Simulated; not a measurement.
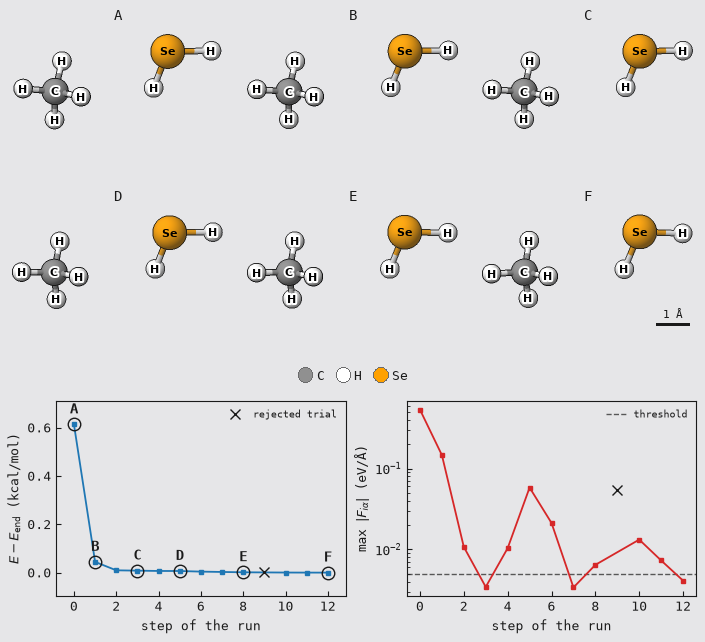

Frames of a relaxation of CH6Se, marked on the history of the run. Style: ball-and-stick. Shown from a free direction.

The calculation used an electronic-structure code, RKS PBE0-D4/def2-TZVP.

Input file:
```yaml
crystal:
  periodic: [false, false, false]
  atoms:
    - {symbol: C, position_ang: [-0.108866, -0.012461, -1.483468]}
    - {symbol: H, position_ang: [0.810040, -0.404188, -1.008187]}
    - {symbol: H, position_ang: [0.106079, 0.249405, -2.536879]}
    - {symbol: H, position_ang: [-0.450917, 0.890550, -0.942746]}
    - {symbol: H, position_ang: [-0.900706, -0.784751, -1.450344]}
    - {symbol: Se, position_ang: [0.553385, 0.477655, 2.107699]}
    - {symbol: H, position_ang: [-0.406761, -0.598634, 1.759402]}
    - {symbol: H, position_ang: [0.397646, 0.182426, 3.554523]}
basis:
  gaussian: {orbitals: def2-TZVP}
hamiltonian: {xc: pbe0, dispersion: d4}
relax: {f_tol: 0.005, max_steps: 200}
```

Run as
```bash
dft run in.yaml --threads 4 --pin off --events-out ev --progress --plain --max-ram 9574MiB
```

> Describe the path.

The atom that moves furthest after the best rigid fit is H3 (0.15 Å). By element the largest moves are H 0.15 Å, Se 0.08 Å, C 0.03 Å. Among the contacts that change: Se6–H7 1.484 → 1.466 Å, C1–H2 1.106 → 1.090 Å. Over 11 accepted moves (12 points after the start) the energy falls by 0.61 kcal/mol. The largest force component goes from 0.53 to 0.0041 eV/Å. The line search rejected the trial step at point 9 of the run. The forces were under the threshold at step 3, but the run went on from there. The run took 13 s on 4 threads of Arm Neoverse V1, with other jobs on the host. From step 0 to 1: Se6 moves most (0.08 Å), energy −0.57 kcal/mol. From step 1 to 3: energy −0.04 kcal/mol. From step 3 to 5: H5 moves most (0.07 Å), energy 0.00 kcal/mol. From step 5 to 8: H7 moves most (0.03 Å), energy −0.01 kcal/mol. From step 8 to 12: H5 moves most (0.05 Å), energy 0.00 kcal/mol.

Limits of the set-up: the start holds two separate molecules, 3.0 Å apart at their closest, whose relative position is a soft coordinate.
